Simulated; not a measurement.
**ClGaH3NO···SiH4: density, localisation and related maps**

Input file:

```
crystal:
  periodic: [false, false, false]
  atoms:
    - { symbol: Ga, position_ang: [-0.064948, 0.266043, 0.109374] }
    - { symbol: "N", position_ang: [-0.172223, 0.596936, 1.964215] }
    - { symbol: H, position_ang: [-0.846752, 0.064666, 2.510654] }
    - { symbol: H, position_ang: [0.718609, 0.663604, 2.455108] }
    - { symbol: Cl, position_ang: [1.804647, 0.573233, -0.906323] }
    - { symbol: O, position_ang: [-1.440834, -0.195324, -0.925017] }
    - { symbol: H, position_ang: [-2.293852, -0.195275, -0.467911] }
    - { symbol: Si, position_ang: [0.690089, -2.991796, 1.255048] }
    - { symbol: H, position_ang: [-0.32316, -3.509074, 0.291522] }
    - { symbol: H, position_ang: [2.044824, -3.054358, 0.639952] }
    - { symbol: H, position_ang: [0.657951, -3.817697, 2.497488] }
    - { symbol: H, position_ang: [0.361549, -1.59296, 1.603389] }
basis:
  gaussian: { orbitals: def2-SVP }
hamiltonian:
  xc: b3lyp
relax:
  f_tol: 0.03
  max_steps: 50
output:
  orbitals: {}
```

Run with:

```sh
dft run input.yaml --threads 4 --pin off --max-ram 5120MiB --backend cpu --events-out ev --progress --plain --runs-dir out
```

The fields are those of the relaxed geometry.

Theory: RKS B3LYP/def2-SVP.

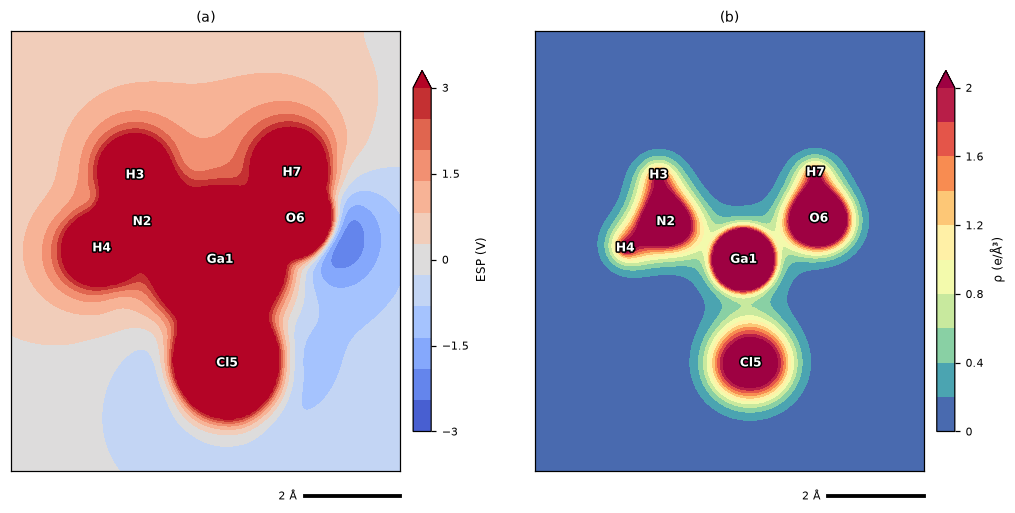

Figure 1. (a) molecular electrostatic potential; (b) total electron density on the plane of atoms Cl5, Ga1 and O6.

Q: Describe what can be read from this map.

A: The plane passes through Ga, N, H, Cl and O nuclei.
Ga–O (1.78 Å): ρ at the midpoint is about 0.87 e/Å³.
Ga–N (1.81 Å): ρ is about 0.92 e/Å³ halfway.
Ga–Cl (2.16 Å): ρ at the midpoint is about 0.67 e/Å³.
O–H (0.97 Å): the density is about 3.6 e/Å³ at the midpoint.
N–H (1.01 Å): ρ is about 2.8 e/Å³ halfway.
Outside the dense part of the complex the potential is most negative (−2.3 V) near O6.

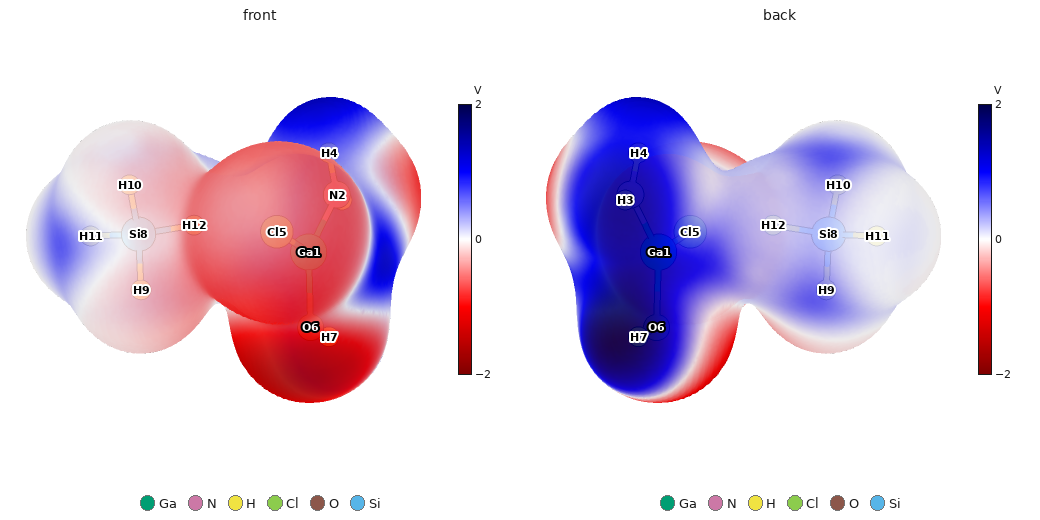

Figure 2. The molecular electrostatic potential painted on the density surface at 0.001 e/bohr³, seen from the front and from behind; the colour scale runs from red (negative) to blue (positive).

Q: Describe the electrostatic potential map.

A: The most negative region (about −1.6 V) lies over O6, the most positive (about +1.9 V) over H7. O6 is a likely acceptor of a hydrogen bond.

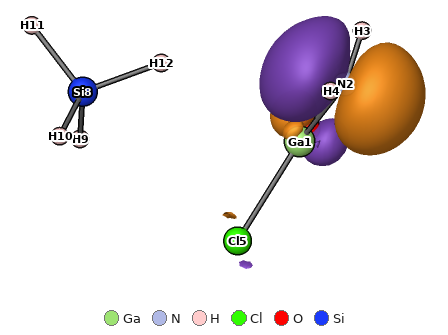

Figure 3. One frontier orbital at ±0.15 Å⁻³ᐟ² (orange and purple are the two phases), seen from one side.

Q: Which orbital is it: HOMO or LUMO?

A: The HOMO, at −7.30 eV. It lies mainly on N2 (about 70 %) and Ga1 (about 10 %); largely a lone pair of N2.

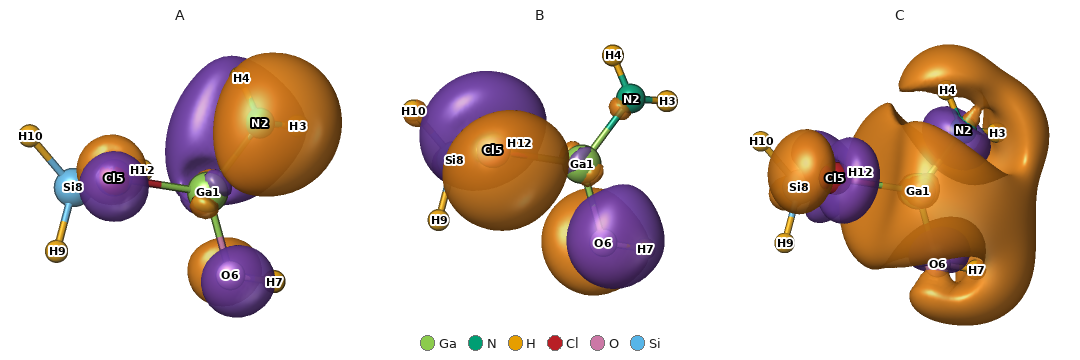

Figure 4. Three frontier orbitals at ±0.06 Å⁻³ᐟ² (orange and purple are the two phases), in no order.

Q: Which picture is the HOMO−1, the HOMO and the LUMO?

A: B is the HOMO−1 (−8.31 eV). By Hirshfeld shares it lies mainly on Cl5 (about 60 %), O6 (about 30 %) and Ga1 (about 5 %). A is the HOMO (−7.30 eV). By Hirshfeld shares it lies mainly on N2 (about 70 %) and Ga1 (about 10 %); largely a lone pair of N2. C is the LUMO (−0.86 eV). Its weight (Hirshfeld) is mainly on Ga1 (about 40 %), Cl5 (about 15 %), N2 (about 10 %), O6 (about 10 %) and H7 (about 5 %).

Q: What is the HOMO–LUMO gap?

A: 6.44 eV between the orbital energies.

Time and hardware: the B3LYP/def2-SVP relaxation behind this (12 atoms in its input) took 48 s of wall time on 4 threads of Intel Xeon 6975P-C (Granite Rapids), with a peak memory of 0.38 GiB. The host was shared, and the program was a development build.
